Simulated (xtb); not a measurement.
**One shape, several levels: CH5Si (SMILES C[SiH2])**

We compute a comparison of 3 runs (GFN-FF, GFN2-xTB, GFN0-xTB) of CH5Si. 

The results are computed with xtb 6.7.1.

7 further runs of the same task are left out: 2 for a known fault of the program, 5 set aside as unsound or not needed.

### 1 The structure to begin with

CH5Si: 7 atoms, total charge 0, spin state doublet. SMILES: `C[SiH2]`. The coordinates come from a PBE0-D4/def2-TZVP relaxation.

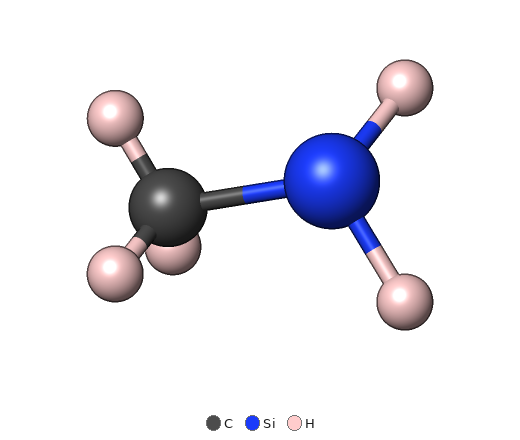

The structure, seen from a chosen angle (carbon dark grey, silicon blue, hydrogen pink).

### 2 Energy and forces at GFN-FF (run 1)

Contents of input.xyz:

```xyz
7

C     -0.12260    -0.80320     0.09520
Si     0.17620     1.03480     0.31400
H     -0.20480    -1.05490    -0.96660
H      0.69920    -1.38330     0.51950
H     -1.04710    -1.10770     0.58950
H     -0.95150     1.84640    -0.22570
H      1.45060     1.46800    -0.32600
```

The run is started by

```
$ xtb input.xyz -u 1 --gfnff --grad | tee xtb.out
```

Output:

```text
* xtb version 6.7.1
[...]
         ::                     SUMMARY                     ::
         :::::::::::::::::::::::::::::::::::::::::::::::::::::
         :: total energy              -0.776913781983 Eh    ::
         :: gradient norm              0.029429633137 Eh/a0 ::
         ::.................................................::
         :: bond energy               -0.823903607308 Eh    ::
         :: angle energy               0.021990535418 Eh    ::
         :: torsion energy             0.000000519787 Eh    ::
         :: repulsion energy           0.028544905651 Eh    ::
         :: electrostat energy        -0.001408017855 Eh    ::
         :: dispersion energy         -0.002135746609 Eh    ::
         :: HB energy                  0.000000000000 Eh    ::
         :: XB energy                  0.000000000000 Eh    ::
         :: bonded atm energy         -0.000002371068 Eh    ::
         :: external energy            0.000000000000 Eh    ::
         :: add. restraining           0.000000000000 Eh    ::
         :: total charge              -0.000000000000 e     ::
[...]
molecular dipole:
                 x           y           z       tot (Debye)
 q only:       -0.003      -0.020       0.003       0.051
           -------------------------------------------------
          | TOTAL ENERGY               -0.776913781983 Eh   |
          | GRADIENT NORM               0.029429633137 Eh/α |
           -------------------------------------------------
########################################################################
[WARNING] Runtime exception occurred
-1- gfnff_setup: Could not read topology file.
########################################################################
[...]
```

Standard error:

```text
normal termination of xtb
```

Run time: 0.014 s. Hardware: 1 thread of Arm Neoverse V1, shared host.

### 3 Energy and gradient at GFN2-xTB (run 2)

Contents of .CHRG:

```
0
```

Contents of .UHF:

```
1
```

Contents of mol.coord:

```
$coord
     -0.231680422879     -1.517828023299      0.179901927064  c
      0.332969743159      1.955488593763      0.593374003132  si
     -0.387015910323     -1.993472088868     -1.826609272063  h
      1.321296506338     -2.614058148195      0.981712721743  h
     -1.978732225096     -2.093249628248      1.113993550467  h
     -1.798074407581      3.489190316509     -0.426511186328  h
      2.741236716382      2.774117950951     -0.616050716628  h
$end
```

The run is started by

```
$ xtb mol.coord --json --grad -P 1 | tee out.txt
```

Output, shortened:

```text
* xtb version 6.7.1
[...]
          :  # basis functions                  19          :
[...]
          :  # electrons                        13          :
[...]
          :  Hamiltonian                  GFN2-xTB          :
[...]
          :  net charge                          0          :
          :  unpaired electrons                  1          :
[...]
   *** convergence criteria satisfied after 10 iterations ***
[...]
         ::                     SUMMARY                     ::
         :::::::::::::::::::::::::::::::::::::::::::::::::::::
         :: total energy              -6.344067554818 Eh    ::
         :: gradient norm              0.025590106075 Eh/a0 ::
         :: HOMO-LUMO gap              3.271963638891 eV    ::
         ::.................................................::
         :: SCC energy                -6.422835154959 Eh    ::
         :: -> isotropic ES            0.007558007645 Eh    ::
         :: -> anisotropic ES          0.001785854219 Eh    ::
         :: -> anisotropic XC          0.004911691179 Eh    ::
         :: -> dispersion             -0.002784612670 Eh    ::
         :: repulsion energy           0.078767600141 Eh    ::
         :: add. restraining           0.000000000000 Eh    ::
         :: total charge              -0.000000000000 e     ::
         :::::::::::::::::::::::::::::::::::::::::::::::::::::
[...]
         7        1.0000           -0.2756135              -7.4998 (HOMO)
         8                         -0.1553710              -4.2279 (LUMO)
[...]
molecular dipole:
                 x           y           z       tot (Debye)
 q only:        0.038       0.169       0.278
   full:       -0.032      -0.199      -0.023       0.516
molecular quadrupole (traceless):
[...]
          | TOTAL ENERGY               -6.344067554818 Eh   |
          | GRADIENT NORM               0.025590106075 Eh/α |
          | HOMO-LUMO GAP               3.271963638891 eV   |
           -------------------------------------------------
[...]
```

Standard error:

```text
normal termination of xtb
```

Run time: 0.023 s. Hardware: 1 thread of Arm Neoverse V1, shared host.

### 4 Energy and gradient at GFN0-xTB (run 3)

Contents of xcontrol:

```
$chrg 0
$spin 1
$end
```

mol.coord is that of step 3.

The run is started by

```
$ xtb mol.coord --gfn 0 -I xcontrol --grad -P 1 > out.txt
```

Output, shortened:

```text
* xtb version 6.7.1
[...]
          :  # basis functions                  24          :
[...]
          :  # electrons                        13          :
[...]
 Zeroth order Hamiltonian       ...        0 min,  0.000 sec ( 17.206%)
[...]
         ::                     SUMMARY                     ::
         :::::::::::::::::::::::::::::::::::::::::::::::::::::
         :: total energy              -6.660973205745 Eh    ::
         :: gradient norm              0.029036775267 Eh/a0 ::
         :: HOMO-LUMO gap              2.509339705643 eV    ::
         ::.................................................::
         :: H0 energy                 -6.702041747086 Eh    ::
         :: repulsion energy           0.087366211519 Eh    ::
         :: electrostat energy        -0.045225491371 Eh    ::
         :: -> Gsolv                   0.000000000000 Eh    ::
         ::    -> Gsasa                0.000000000000 Eh    ::
         ::    -> Gshift               0.000000000000 Eh    ::
         :: dispersion energy         -0.001072178807 Eh    ::
         :: short-range corr.          0.000000000000 Eh    ::
         :: add. restraining           0.000000000000 Eh    ::
         :: total charge              -0.000000000000 e     ::
         :::::::::::::::::::::::::::::::::::::::::::::::::::::
[...]
         7        1.0000           -0.3203104              -8.7161 (HOMO)
         8                         -0.2280939              -6.2068 (LUMO)
[...]
     #   Z sym  total        # sym  WBO       # sym  WBO       # sym  WBO
 ---------------------------------------------------------------------------
     1   6      3.916 --     2      1.032     5      0.949     4      0.949
                             3      0.945
     2  14      2.985 --     1      1.032     7      0.916     6      0.916
     3   1      0.983 --     1      0.945
     4   1      0.986 --     1      0.949
     5   1      0.986 --     1      0.949
     6   1      0.947 --     2      0.916
     7   1      0.947 --     2      0.916
 ---------------------------------------------------------------------------
[...]
          | TOTAL ENERGY               -6.660973205745 Eh   |
          | GRADIENT NORM               0.029036775267 Eh/α |
          | HOMO-LUMO GAP               2.509339705643 eV   |
           -------------------------------------------------
[...]
```

Standard error:

```text
normal termination of xtb
```

Run time: 0.022 s. Hardware: 1 thread of Arm Neoverse V1, shared host.

### 5 The series

```
run     level  energy (Eh)  dipole moment (D)  dispersion energy (kJ/mol)  largest force (eV/Å)  wall time
  1    GFN-FF    -0.776914               0.05                       -5.61                 1.143    0.014 s
  2  GFN2-xTB    -6.344068               0.52                       -7.31                 1.000    0.023 s
  3  GFN0-xTB    -6.660973               1.59                       -2.82                 0.893    0.022 s
```

### 6 What came out

| quantity | value |
| --- | --- |
| run 3: total energy | -6.66097 Eh |
| run 3: dipole moment | 1.59 D |
| run 3: HOMO energy (partly filled) | -8.72 eV |
| run 3: LUMO energy | -6.21 eV |
| run 3: dispersion energy | -2.82 kJ/mol |
| run 3: largest force on an atom | 0.893 eV/Å |
| run 3: mean polarisability (D4 model) | 53.5 bohr³ |

What this shows: The dipole moment (its size) runs from 0.05 D (GFN-FF) to 1.59 D (GFN0-xTB). Force-field and semi-empirical energies have zeros of their own, so their totals don't compare. All runs together took 0.059 s, the longest 0.023 s.
